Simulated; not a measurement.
# BNH3 (SMILES B[NH]): U-r2SCAN/def2-TZVPP

What is the vertical doublet–quartet gap of BNH3 at U-r2SCAN/def2-TZVPP? 

The results are computed with an electronic-structure code.

45 further runs of the same task are left out: 45 set aside as unsound or not needed.

### 1 The structure to begin with

The species is BNH3 (5 atoms), meant as a doublet with charge 0. As SMILES, `B[NH]`. Geometry: relaxed at PBE0-D4/def2-TZVP.

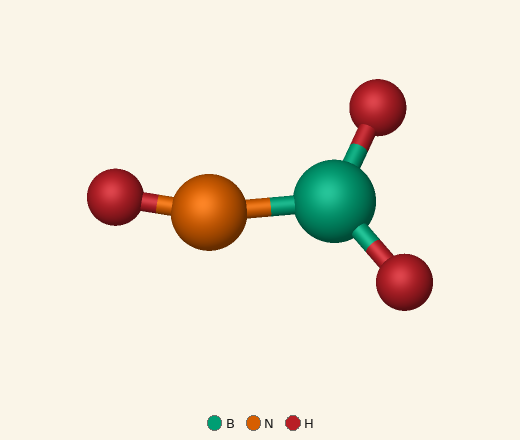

The structure, seen from a chosen angle (boron teal, nitrogen orange, hydrogen red).

### 2 A single-point energy at U-r2SCAN/def2-TZVPP

The input, input.yaml:

```yaml
crystal:
  periodic: [false, false, false]
  atoms:
    - {symbol: B, position_ang: [-0.310800, -0.370100, -0.091600]}
    - {symbol: N, position_ang: [0.531200, 0.655200, -0.019800]}
    - {symbol: H, position_ang: [-0.414800, -1.107400, 0.862500]}
    - {symbol: H, position_ang: [-0.964100, -0.573100, -1.081900]}
    - {symbol: H, position_ang: [1.208400, 1.321700, 0.289300]}
basis:
  gaussian:
    orbitals: def2-TZVPP
accuracy: high
magnetization:
  spin_polarized: true
  initial_magnetization: 1
hamiltonian:
  xc: r2scan
output:
  orbitals: {seedname: orbitals}
```

Started as:

```bash
$ dft run input.yaml --threads 1 --pin off --max-ram 3480MiB --events-out events.jsonl --progress --plain --runs-dir runs
```

The program printed:

```text
Warning: RAYON_NUM_THREADS=1 ignored (pool sized by the plan → 1); use --threads N
Functional definition: r2SCAN
  name "r2SCAN"
  parameter k0 = 0.174
  parameter k1 = 0.065
  parameter a1 = 4.9479
  exchange = r2scan_x(k0 = k0, k1 = k1, a1 = a1)
  correlation = r2scan_c
1698 factors; integrals over basis functions are off by at most 3.1e-9 eV
mean field evaluation 1: about -2207.5441 eV, gradient 3.7e1 eV
mean field evaluation 2: about -2193.2726 eV, gradient 6.1e1 eV
mean field evaluation 4: about -2213.1037 eV, gradient 4.4e0 eV
mean field evaluation 8: about -2213.2118 eV, gradient 6.4e-2 eV
mean field evaluation 16: about -2213.2119 eV, gradient 4.5e-5 eV
mean field -2213.21189571 eV, -81.3340369986 hartree, gradient 8.2e-8 eV, S^2 0.761101; 0 other end points of the search recorded, 0 dependent functions left out
reference -2213.21189855 eV, -81.3340371028 hartree; 8, 7 occupied and 96, 97 virtual orbitals, 1698 factors
Total energy: -2213.21189855 eV, -81.3340371028 hartree
```

Wall time 9 s (1 thread of Arm Neoverse V1, shared host); peak memory 0.32 GiB.

### 3 The quartet at the same level

The input, in.yaml:

```yaml
basis:
  gaussian:
    orbitals: def2-TZVPP
crystal:
  periodic: [false, false, false]
  atoms:
    - {symbol: B, position_ang: [-0.310800, -0.370100, -0.091600]}
    - {symbol: "N", position_ang: [0.531200, 0.655200, -0.019800]}
    - {symbol: H, position_ang: [-0.414800, -1.107400, 0.862500]}
    - {symbol: H, position_ang: [-0.964100, -0.573100, -1.081900]}
    - {symbol: H, position_ang: [1.208400, 1.321700, 0.289300]}
magnetization:
  spin_polarized: true
  initial_magnetization: 3
hamiltonian:
  xc: {name: r2SCAN}
accuracy: high
output: {orbitals: {seedname: orbitals}}
```

Started as:

```bash
$ dft run in.yaml --threads 1 --pin off --max-ram 3480MiB --events-out events.jsonl --progress --plain --runs-dir runs
```

The program printed:

```text
Warning: RAYON_NUM_THREADS=1 ignored (pool sized by the plan → 1); use --threads N
[... 7 set-up lines as earlier in the session ...]
1698 factors; integrals over basis functions are off by at most 3.1e-9 eV
mean field evaluation 1: about -2204.1900 eV, gradient 2.6e1 eV
mean field evaluation 2: about -2204.0188 eV, gradient 2.6e1 eV
mean field evaluation 4: about -2207.6051 eV, gradient 3.2e0 eV
mean field evaluation 8: about -2207.6588 eV, gradient 5.9e-2 eV
mean field evaluation 16: about -2207.6588 eV, gradient 1.9e-5 eV
mean field -2207.65879780 eV, -81.1299644144 hartree, gradient 7.8e-8 eV, S^2 3.765345; 0 other end points of the search recorded, 0 dependent functions left out
reference -2207.65880113 eV, -81.1299645366 hartree; 9, 6 occupied and 95, 98 virtual orbitals, 1698 factors
Total energy: -2207.65880113 eV, -81.1299645366 hartree
```

Wall time 9.3 s (1 thread of Arm Neoverse V1, shared host); peak memory 0.32 GiB.

### 4 What came out

Level: U-r2SCAN/def2-TZVPP.

| quantity | value |
| --- | --- |
| doublet: total energy | -81.33404 Eh |
| doublet: HOMO energy (highest over α and β) | -6.79 eV |
| doublet: LUMO energy (lowest over α and β) | -3.83 eV |
| doublet: ⟨S²⟩ | 0.761 |
| quartet: total energy | -81.12996 Eh |
| quartet: HOMO energy (highest over α and β) | -2.26 eV |
| quartet: ⟨S²⟩ | 3.765 |
| vertical energy of the quartet above the doublet | 5.553 eV |

**Reading.** At this shape the quartet lies 5.55 eV (536 kJ/mol) above the doublet.
